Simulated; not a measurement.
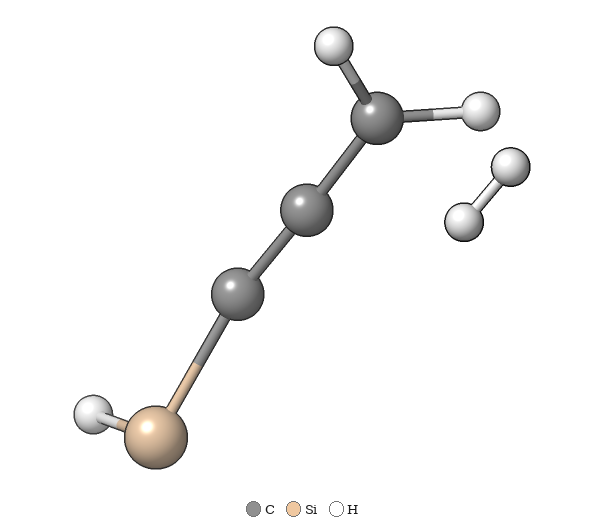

Charge +1, singlet. The computed structure is the end point of a PBE-D4/def2-SVP optimisation. No frequency run is at hand to confirm it as a minimum. Level of theory: RKS PBE-D4/def2-SVP.

Q: Estimate the dispersion correction.

A: −12.8 kJ/mol.

The run behind this (9 atoms in its input) needed 27 s of wall time on 2 threads of Arm Neoverse V2. The host was shared, so the time is rough. The program was a development build.
